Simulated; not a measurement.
**CeO2 (cotunnite type): the structure under pressure**

The task, for CeO2 (cotunnite type): follow the structure under pressure.

Program: an electronic-structure code. Level of theory: DFT PBEsol, scalar-relativistic, plane waves, PAW. These are calculated values, not measurements.

## (1) The system as given

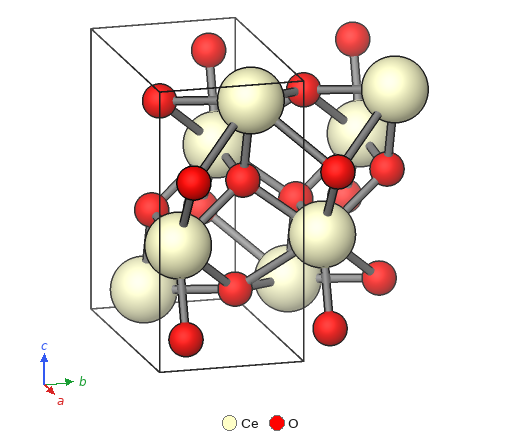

Start, viewed slightly off an axis; cerium light yellow, oxygen red. 1×2×1 cells are drawn.

Coordinates:

```
CELL_PARAMETERS angstrom
5.45000 0.00000 0.00000
0.00000 3.30000 0.00000
0.00000 0.00000 6.40000
ATOMIC_POSITIONS crystal
Ce 0.24500 0.25000 0.11500
Ce 0.74500 0.25000 0.38500
Ce 0.75500 0.75000 0.88500
Ce 0.25500 0.75000 0.61500
O 0.36000 0.25000 0.42500
O 0.86000 0.25000 0.07500
O 0.64000 0.75000 0.57500
O 0.14000 0.75000 0.92500
O 0.02500 0.75000 0.34000
O 0.52500 0.75000 0.16000
O 0.97500 0.25000 0.66000
O 0.47500 0.25000 0.84000
```

## (2) Cell and atoms relaxed at 20 GPa

Input file input.yaml:

```yaml
crystal:
  lattice:
    - [5.45, 0.0, 0.0]
    - [0.0, 3.3, 0.0]
    - [0.0, 0.0, 6.4]
  atoms:
    - { symbol: Ce, position: [0.245, 0.25, 0.115] }
    - { symbol: Ce, position: [0.745, 0.25, 0.385] }
    - { symbol: Ce, position: [0.755, 0.75, 0.885] }
    - { symbol: Ce, position: [0.255, 0.75, 0.615] }
    - { symbol: O, position: [0.36, 0.25, 0.425] }
    - { symbol: O, position: [0.86, 0.25, 0.075] }
    - { symbol: O, position: [0.64, 0.75, 0.575] }
    - { symbol: O, position: [0.14, 0.75, 0.925] }
    - { symbol: O, position: [0.025, 0.75, 0.34] }
    - { symbol: O, position: [0.525, 0.75, 0.16] }
    - { symbol: O, position: [0.975, 0.25, 0.66] }
    - { symbol: O, position: [0.475, 0.25, 0.84] }
scf:
  occupations: { method: fixed }
output:
  forces: true
  stress: true
  eigenvalues: true
  write_density: true
  write_potential: true
  elf: true
  volumetric_format: npy
hamiltonian:
  xc: pbesol
basis:
  ecutwfc: 560
kpoints:
  mp_grid: { grid: [5, 8, 4] }
relax:
  f_tol: 0.005
  max_steps: 60
  cell: { stress_tol: 0.03, p_target: 20 }
```

Run with:

```sh
> dft run input.yaml --threads 8 --pin off --max-ram 24576MiB --backend cpu --events-out ev --progress --plain --runs-dir out
```

Log:

```text
Warning: RAYON_NUM_THREADS=8 ignored (pool sized by the plan → 8); use --threads N
Engine: dft, x86_64-unknown-linux-gnu
Pseudopotentials: kind: paw
Pseudopotential: Ce, paw, valence charge 12, recommended cutoff 420 eV (normal), Ce.paw
Pseudopotential: O, paw, valence charge 6, recommended cutoff 420 eV (normal), O.paw
Functional definition: PBEsol
  exchange = pbesol_x
  correlation = pbesol_c
Crystal: 12 atoms, lattice volume = 115.104 Å³
Basis set: ecut = 560 eV, 3489 PW (Γ), exchange–correlation on 90×54×100 points (8 copies of the dense FFT grid, shifted against one another)
Bands: 60, of which v1, the nominal top of the filled ones, is band 48 counted from 1 (47 counted from 0)
Symmetry: 8 space group operations
Space group: Pnma (ITA 62), of the structure as read, at distance tolerance 4.9e-5 Å
k-points: 45 of 160
Non-local potential: Ce, projectors of the file, l = 0: 3, l = 1: 2, l = 2: 2, l = 3: 3
Non-local potential: O, projectors of the file, l = 0: 2, l = 1: 2, l = 2: 1
PAW form: soft (Blöchl's): semilocal exchange-correlation on the pseudo side does not see the compensation charge
PAW frozen core: Ce, regenerated for the run's functional, and the local potential with it (the file was generated under x = pbe(κ = 0.804, μ = 0.2195149727645171), c = pbe(β = 0.06672455060314922))
PAW frozen core: O, regenerated for the run's functional, and the local potential with it (the file was generated under x = pbe(κ = 0.804, μ = 0.2195149727645171), c = pbe(β = 0.06672455060314922))
PAW one-centre angular grid: Ce, 590 points (default); XC on 64 Gauss nodes
PAW one-centre angular grid: O, 110 points (default); XC on 64 Gauss nodes
Initial density: superposition of atomic densities (neutral atoms: chi_scale 0, normalization atom), corrected by the library's trained network
Initial wavefunctions: pseudopotential atomic-orbital guess
Functional: x = pbesol(κ = 0.804, μ = 0.12345679012345678), c = pbesol(β = 0.046)
SCF iter   1: F=—  HF=-30439.560425 eV  |F-HF|=—  |Δ(HF+E_count)|=         —  Δρ=1.88e-2  dr2=3.00e-1  ethr=1.77e-3  ⟨swp⟩=3.2  Hψ=9929  notcnv=0  defer=261
preconditioner: auto → Resta (q_TF=auto, 2.647 Å⁻¹)  ε∞=7.7  [insulator: Δε(μ)=1.579 eV  Ē_g=13.136 eV  n_scr=38 (ndim 8)  ℏωp=33.9 eV  f_vac=0.006  ε∞_Penn≈7.7]
SCF iter   2: F=—  HF=-30439.525139 eV  |F-HF|=—  |Δ(HF+E_count)|=   3.53e-2  Δρ=1.17e-2  dr2=1.45e-1  ethr=3.13e-4  ⟨swp⟩=2.7  Hψ=4982  notcnv=0  defer=400
SCF iter   3: F=—  HF=-30439.503070 eV  |F-HF|=—  |Δ(HF+E_count)|=   2.21e-2  Δρ=4.26e-3  dr2=1.03e-2  ethr=1.51e-4  ⟨swp⟩=2.8  Hψ=3750  notcnv=0  defer=412
SCF iter   4: F=—  HF=-30439.501371 eV  |F-HF|=—  |Δ(HF+E_count)|=   1.70e-3  Δρ=1.30e-3  dr2=1.11e-3  ethr=1.07e-5  ⟨swp⟩=3.0  Hψ=4614  notcnv=0  defer=449
SCF iter   5: F=—  HF=-30439.501490 eV  |F-HF|=—  |Δ(HF+E_count)|=   1.19e-4  Δρ=6.42e-4  dr2=3.40e-4  ethr=1.16e-6  ⟨swp⟩=2.0  Hψ=4042  notcnv=0  defer=448
SCF iter   6: F=—  HF=-30439.501438 eV  |F-HF|=—  |Δ(HF+E_count)|=   5.24e-5  Δρ=1.11e-4  dr2=1.45e-5  ethr=3.54e-7  ⟨swp⟩=2.0  Hψ=4155  notcnv=0  defer=450
SCF iter   7: F=—  HF=-30439.501479 eV  |F-HF|=—  |Δ(HF+E_count)|=   4.13e-5  Δρ=3.94e-5  dr2=1.10e-6  ethr=1.51e-8  ⟨swp⟩=2.0  Hψ=4780  notcnv=0  defer=450
SCF iter   8: F=-30439.501479 eV  HF=-30439.501479 eV  |F-HF|=2.04e-9  |Δ(HF+E_count)|=   4.86e-8  Δρ=6.22e-6  dr2=4.11e-8  ethr=1.04e-10  ⟨swp⟩=17.5  Hψ=25630  notcnv=0
SCF 1 converged in 8 iterations: F = -30439.501479 eV  dr2 = 4.11e-8
relax step   1: F+E_penalty+E_count = -30439.50147927 eV  Δ(F+E_penalty+E_count) = +0.000e0 eV  max|allowed force component| = 1.063e0 eV/Å  Δτ_max = 0.0000 Å  P = +83.171 GPa  Ω = 115.104 Å³  (8 SCF iters, dr2 threshold 1.00e-7 eV, accepted)
[... from here on, the SCF cycles and remarks between the steps are left out ...]
relax step   2: F+E_penalty+E_count = -30444.96431232 eV  Δ(F+E_penalty+E_count) = -5.463e0 eV  max|allowed force component| = 3.867e-1 eV/Å  Δτ_max = 0.0229 Å  P = +26.936 GPa  Ω = 131.517 Å³  energy of the carried Pulay correction = -3.266e-3 eV  (10 SCF iters, dr2 threshold 1.20e-6 eV, accepted)
relax step   3: F+E_penalty+E_count = -30445.29112702 eV  Δ(F+E_penalty+E_count) = -3.268e-1 eV  max|allowed force component| = 3.361e-1 eV/Å  Δτ_max = 0.0518 Å  P = +21.517 GPa  Ω = 133.536 Å³  energy of the carried Pulay correction = -3.621e-3 eV  (7 SCF iters, dr2 threshold 1.20e-6 eV, accepted)
relax step   4: F+E_penalty+E_count = -30445.46755534 eV  Δ(F+E_penalty+E_count) = -1.764e-1 eV  max|allowed force component| = 3.062e-2 eV/Å  Δτ_max = 0.0307 Å  P = +20.126 GPa  Ω = 134.566 Å³  energy of the carried Pulay correction = -3.799e-3 eV  (7 SCF iters, dr2 threshold 1.20e-6 eV, accepted)
relax step   5: F+E_penalty+E_count = -30445.47673005 eV  Δ(F+E_penalty+E_count) = -9.175e-3 eV  max|allowed force component| = 1.632e-2 eV/Å  Δτ_max = 0.0059 Å  P = +19.991 GPa  Ω = 134.634 Å³  energy of the carried Pulay correction = -3.810e-3 eV  (6 SCF iters, dr2 threshold 5.93e-7 eV, accepted)
relax step   6: F+E_penalty+E_count = -30445.47743267 eV  Δ(F+E_penalty+E_count) = -7.026e-4 eV  max|allowed force component| = 2.016e-3 eV/Å  Δτ_max = 0.0021 Å  P = +20.008 GPa  Ω = 134.638 Å³  energy of the carried Pulay correction = -3.811e-3 eV  (6 SCF iters, dr2 threshold 1.66e-8 eV, accepted)
relax step   7: F+E_penalty+E_count = -30445.47973357 eV  Δ(F+E_penalty+E_count) = -2.301e-3 eV  max|allowed force component| = 2.004e-3 eV/Å  Δτ_max = 0.0000 Å  P = +19.988 GPa  Ω = 134.638 Å³  stress off target by 2.31e-2 GPa  SCF on the basis re-selected at this cell (its energy is not comparable with the rows above)  (8 SCF iters)
basis re-selected at this cell: Δ(F+E_penalty+E_count) = -2.301e-3 eV, ΔP = -0.020 GPa vs the last step (what re-selecting the basis moved, of the pressure what is left beyond the Pulay correction that the steps carried, after the strain that the cell walked since its last selection, with what the two solves' SCF thresholds leave and, on support functions, any second-order correction that the steps lacked; it is no measure of the basis error at this ecutwfc). The dense FFT grid was sized anew with the basis: this SCF ran on 45×30×54 points, the steps before it on 45×27×50, so part of this shift can come from that change (see relax.cell in the input reference). This SCF's stress stands 2.31e-2 GPa from its target on what of the cell is left free (relax.cell.stress_tol is 3.00e-2 GPa) and its largest allowed force component is 2.00e-3 eV/Å (relax.f_tol is 5.00e-3 eV/Å): within both
SCF converged after 8 iterations
Free energy (F): -30445.479734 eV
Harris-Foulkes:  -30445.479734 eV  (|F-HF|=3.64e-12)
Internal energy: -30445.479734 eV  (E = F + TS)
E sigma→0 (E₀):  -30445.479734 eV
Fermi energy:    14.450386 eV
--- Per-component energies (eV) ---
  E_band       = 377.840168
  E_kinetic    = 2986.021822
  E_local      = -2829.191272  (includes V_loc(G=0)·N_el)
  E_nonlocal   = 131.036686
  E_hartree    = 1003.319554
  E_xc         = -1516.570859
  E_vxc        = -1796.715778  (∫ρ·V_xc dr)
  E_paw        = -22739.945218  (= ΣΔE_a)
  E_vpaw       = -119.955270  (= ΣTr[D̂ρ^β])
  E_aug_tail   = 0.004878  (compensation charges beyond the density's cutoff)
  E_ewald      = -7481.342810
  E_core_change = 1.187485  (= ΣΔE_core)
  E_smearing   = -0.000000  (= −TS)
  E_closure    = 0.000000  (closes the sum)
  Σ components = -30445.479734   (vs F -30445.479734, Δ=0.00e0)
--- Forces (eV/Å), atoms counted from 1 ---
  atom   1  Ce     0.00121763    -0.00000000     0.00185006
  atom   2  Ce     0.00121763    -0.00000000    -0.00185006
  atom   3  Ce    -0.00121763     0.00000000    -0.00185006
  atom   4  Ce    -0.00121763     0.00000000     0.00185006
  atom   5  O     -0.00200372    -0.00000000    -0.00091439
  atom   6  O     -0.00200372    -0.00000000     0.00091439
  atom   7  O      0.00200372     0.00000000     0.00091439
  atom   8  O      0.00200372     0.00000000    -0.00091439
  atom   9  O     -0.00019997     0.00000000    -0.00021530
  atom  10  O     -0.00019997    -0.00000000     0.00021530
  atom  11  O      0.00019997     0.00000000     0.00021530
  atom  12  O      0.00019997     0.00000000    -0.00021530
  max |Σ_I F_I| component: 3.69e-18 eV/Å
--- Stress (GPa, compression-positive) ---
       19.988135       0.000000       0.000000
        0.000000      19.998842       0.000000
        0.000000       0.000000      19.976922
  P = ⅓ Tr σ = 19.9880 GPa (199.880 kbar)
--- Band table (eV; the first three rows and the last of 45) ---
  k-point 0: bands = ["-18.5504", "-18.1849", "-18.1219", "-18.1188", "-5.6959", "-5.1244", "-4.3939", "-3.8917", "-3.1486", "-2.6826", "-2.3555", "-1.9906", "-1.1571", "-1.0171", "-0.6298", "-0.5492", "-0.5213", "-0.4330", "-0.3832", "0.0802", "1.1426", "1.4694", "2.1581", "2.5567", "10.1581", "10.2370", "10.3971", "10.4228", "10.5599", "10.8484", "10.8697", "10.9022", "11.3740", "11.5051", "11.5934", "11.5947", "11.9581", "11.9958", "12.5113", "12.6136", "12.6439", "12.7198", "13.1971", "13.2730", "13.5136", "14.1681", "14.3006", "14.4504", "16.0029", "16.0727", "16.1510", "16.1672", "16.1721", "16.3138", "16.3506", "16.3664", "16.3921", "16.4189", "16.4265", "16.4509"]
[... 3 lines left out ...]
--- Relaxed structure (6 steps of the walk, 6 accepted, 1 SCFs on fresh bases) ---
  F+E_penalty+E_count = -30445.47973357 eV   max|allowed force component| = 2.004e-3 eV/Å   (the final SCF, on the basis selected at the relaxed cell)
  cell:  # Å, volume = 134.6384 Å³
    - [5.757140225677181, -4.747141015904676e-33, 2.1577784389083324e-33]
    - [-1.3064822950582861e-33, 3.50958824403786, -2.351780537085412e-33]
    - [2.533904955782262e-33, -4.561028920408072e-33, 6.663556097775949]
  atoms:
    - { symbol: Ce, position: [0.25133821311897364, 0.24999999999999997, 0.10677230626952193] }
    - { symbol: Ce, position: [0.7513382131189738, 0.24999999999999997, 0.393227693730478] }
    - { symbol: Ce, position: [0.7486617868810262, 0.7499999999999998, 0.8932276937304781] }
    - { symbol: Ce, position: [0.24866178688102636, 0.7499999999999998, 0.6067723062695219] }
    - { symbol: O, position: [0.359754361140009, 0.24999999999999997, 0.4285506914200893] }
    - { symbol: O, position: [0.8597543611400094, 0.24999999999999997, 0.07144930857991064] }
    - { symbol: O, position: [0.640245638859991, 0.7499999999999998, 0.5714493085799105] }
    - { symbol: O, position: [0.140245638859991, 0.7499999999999998, 0.9285506914200894] }
    - { symbol: O, position: [0.02445150952084172, 0.7499999999999998, 0.33364344422428277] }
    - { symbol: O, position: [0.5244515095208416, 0.7499999999999998, 0.16635655577571712] }
    - { symbol: O, position: [0.975548490479158, 0.24999999999999997, 0.6663565557757172] }
    - { symbol: O, position: [0.47554849047915837, 0.24999999999999997, 0.8336434442242827] }
```

It took 17 s on 8 threads of AMD EPYC 9R45 (Zen 5), shared host; peak memory 1.2 GiB.

Step by step:

| step | energy from step 1 (eV/cell) | largest force component (eV/Å) | pressure (GPa) | volume (Å³) |
| --- | --- | --- | --- | --- |
| 1 | 0.0000 | 1.0632 | 83.17 | 115.10 |
| 2 | -5.4628 | 0.3867 | 26.94 | 131.52 |
| 3 | -5.7896 | 0.3361 | 21.52 | 133.54 |
| 4 | -5.9661 | 0.0306 | 20.13 | 134.57 |
| 5 | -5.9753 | 0.0163 | 19.99 | 134.63 |
| 6 | -5.9760 | 0.0020 | 20.01 | 134.64 |
| 7 | -5.9783 | 0.0020 | 19.99 | 134.64 |

Step 1 is the start. Step 7 repeats the geometry before it on a plane-wave basis chosen anew for that cell, so its energy need not be comparable with the rows above.

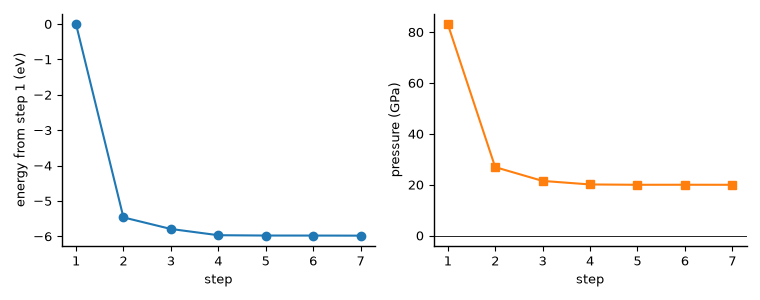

Energy and pressure along the relaxation.

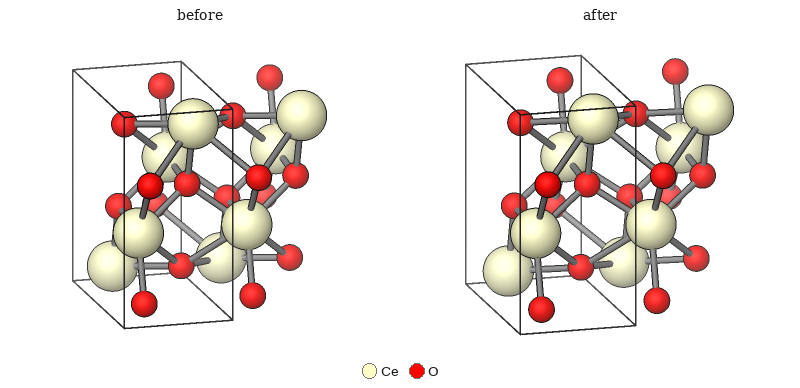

Before and after, at one scale.

«Before» is this run's own start.

|  | before | after | change |
| --- | --- | --- | --- |
| a (Å) | 5.450 | 5.757 | +5.6 % |
| b (Å) | 3.300 | 3.510 | +6.4 % |
| c (Å) | 6.400 | 6.664 | +4.1 % |
| volume (Å³/atom) | 9.59 | 11.22 | +17.0 % |
| shortest distance (Å) | 2.081 | 2.213 | +6.4 % |
| space group (0.01 Å) | Pnma | Pnma | same |

Forces and stress were held to the start's 8 operations: a distortion of lower symmetry was not tested.

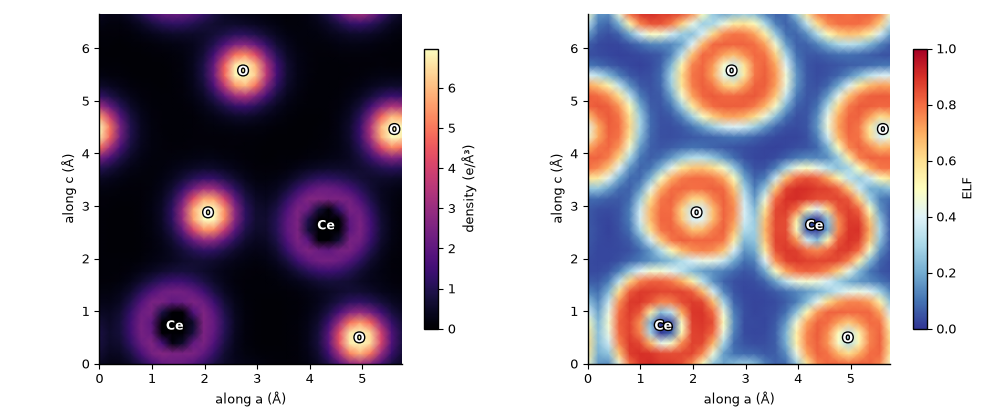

Density (left) and ELF (right) in a lattice plane of the grid's cell (edges 5.76 and 6.66 Å, at 0.250 of the third edge), which holds Ce and O. Only atoms in the plane are labelled. Both are smooth fields of the valence electrons: close to the nuclei they are not physical.

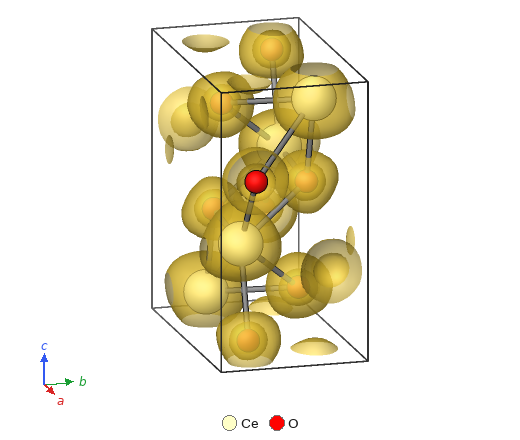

Surface of ELF = 0.77, drawn in one cell.

Maxima of ELF outside the ion cores: 0.83 in the shell around O, 0.6 Å from O.

(Continued in part 2 of 4.)
